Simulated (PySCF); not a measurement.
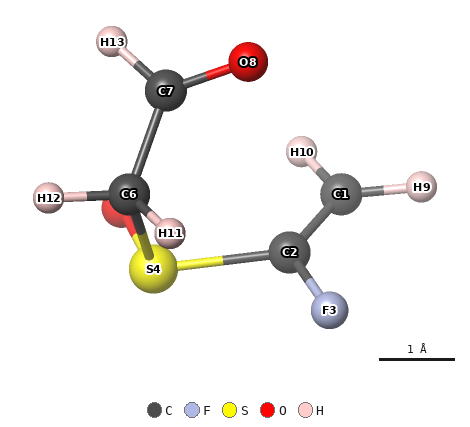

The structure (ball-and-stick view, seen at a tilt; atoms are numbered from 1 in the order of the input). Bond lengths as drawn: C–C 1.31 to 1.49 Å, C–F 1.34 Å, C–H 1.08 to 1.10 Å, C–O 1.20 Å, C–S 1.83 to 1.89 Å and O–S 1.45 Å.

## Run report: C₄H₅FO₂S, NMR shielding calculation

System: C₄H₅FO₂S.
Method: GIAO PBE0/pcSseg-1 NMR shielding, non-relativistic, gas phase (PySCF 2.14.0).

The geometry comes from this level: GFN2-xTB, coordinate held. Figures and captions count atoms from 1; the log counts them from 0 in places.

What the program printed:
```
coarse grid: 12328 points
cycle   1  E = -802.8018189503  dE =  1.586e+00  |g| = 1.230e+00  |ddm| = 3.501e+00
cycle   2  E = -801.3224649544  dE =  1.479e+00  |g| = 2.962e+00  |ddm| = 4.398e+00
cycle   3  E = -803.0758147469  dE = -1.753e+00  |g| = 3.100e-01  |ddm| = 3.711e+00
cycle   4  E = -803.0878808826  dE = -1.207e-02  |g| = 2.119e-01  |ddm| = 5.322e-01
cycle   5  E = -803.0956331960  dE = -7.752e-03  |g| = 6.219e-02  |ddm| = 2.194e-01
cycle   6  E = -803.0963381468  dE = -7.050e-04  |g| = 1.559e-02  |ddm| = 4.840e-02
cycle   7  E = -803.0963863202  dE = -4.817e-05  |g| = 4.297e-03  |ddm| = 1.579e-02
cycle   8  E = -803.0963900762  dE = -3.756e-06  |g| = 1.155e-03  |ddm| = 4.508e-03
final grid: 117464 points
cycle   9  E = -803.1739371414  dE = -1.216e-05  |g| = 1.444e-02  |ddm| = 2.583e-02
cycle  10  E = -803.1738322311  dE =  1.049e-04  |g| = 2.735e-02  |ddm| = 3.392e-02
cycle  11  E = -803.1739770840  dE = -1.449e-04  |g| = 3.026e-03  |ddm| = 2.340e-02
cycle  12  E = -803.1739790284  dE = -1.944e-06  |g| = 3.614e-04  |ddm| = 2.737e-03
cycle  13  E = -803.1739790448  dE = -1.643e-08  |g| = 2.003e-04  |ddm| = 4.104e-04
cycle  14  E = -803.1739790521  dE = -7.345e-09  |g| = 4.538e-05  |ddm| = 2.024e-04
cycle  15  E = -803.1739790525  dE = -3.806e-10  |g| = 2.524e-05  |ddm| = 7.180e-05
```

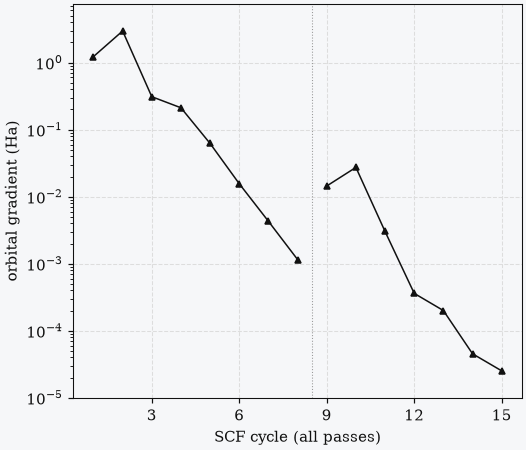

Convergence of the self-consistent field: orbital gradient against the SCF cycle. The dotted line marks the change from a coarse to the final integration grid. The first 8 cycles use a coarse grid, the final grid takes over at cycle 9, and the field converges after 15 cycles in all.

```
converged SCF energy = -803.1739790525

GIAO shielding tensors (ppm)
atom      isotropic    diamagn.    paramagn.     s11        s22        s33       span
  0 C       82.978     258.168    -175.190    -29.225     90.462    187.696    216.921
  1 C        6.266     259.432    -253.165    -90.491     51.099     58.191    148.682
  2 F      286.248     474.888    -188.641    205.151    285.071    368.521    163.370
  3 S      128.197    1052.564    -924.367    -67.780     70.902    381.468    449.247
  4 O      277.639     399.436    -121.797     55.345    281.730    495.841    440.497
  5 C      123.270     259.643    -136.373    100.508    125.478    143.823     43.314
  6 C      -17.645     248.389    -266.034   -101.041    -59.545    107.652    208.693
  7 O     -457.206     401.132    -858.338  -1248.011   -477.643    354.037   1602.047
  8 H       25.672      29.261      -3.589     22.219     25.126     29.672      7.453
  9 H       26.162      32.072      -5.910     23.443     24.723     30.320      6.877
 10 H       29.388      31.854      -2.466     26.077     28.624     33.461      7.384
 11 H       27.422      31.042      -3.620     25.669     26.836     29.761      4.092
 12 H       21.639      29.214      -7.576     19.434     20.139     25.343      5.910
```

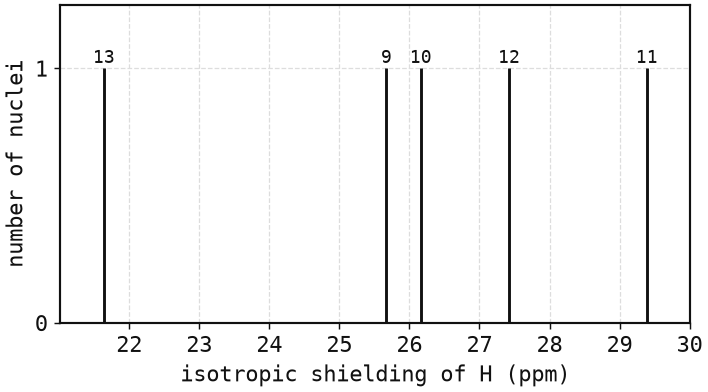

Isotropic shieldings of the hydrogen nuclei in this fixed geometry, labelled by atom number; shielding grows to the right, so chemical shift grows to the left. The least shielded is H13 (21.6 ppm), the most shielded H11 (29.4 ppm).

This output came from the following input.

Input file:
```
{"job": {"kind": "nmr", "xc": "PBE0", "basis": "pcSseg-1", "every": 1, "pop": false}, "charge": 0, "multiplicity": 1}
C     -1.925835     0.715527    -0.231174
C     -1.011908     0.244176    -1.048089
F     -0.636978     0.836894    -2.192491
S     -0.137530    -1.347029    -0.805223
O     -0.701386    -1.914998     0.407689
C      1.495003    -0.516966    -0.334223
C      1.270679     0.287560     0.895630
O      0.974249     1.450800     0.899473
H     -2.441271     1.643342    -0.403960
H     -2.156481     0.153234     0.655889
H      1.760860     0.095335    -1.192995
H      2.198100    -1.331391    -0.182148
H      1.343766    -0.295206     1.830198
```

The first line tells a small driver script what to run in PySCF; the rest is the geometry in Å.

Launch command:
```bash
OMP_NUM_THREADS=1 python <driver script> task.json out
```

Summary:

- outcome: converged
- total energy: −803.173979 hartree
- HOMO: −7.34 eV
- LUMO: −1.78 eV
- dipole moment: 1.70 D
- isotropic shielding, C: −17.6 to 123.3 ppm
- isotropic shielding, F: 286.2 ppm
- isotropic shielding, S: 128.2 ppm
- isotropic shielding, O: −457.2 to 277.6 ppm
- isotropic shielding, H: 21.6 to 29.4 ppm
- hardware: 1 CPU thread, shared host
- wall time: 36 s
- peak memory: 0.75 GiB

Hardware: one thread of Intel Xeon Platinum 8488C. The machine was shared with other jobs.
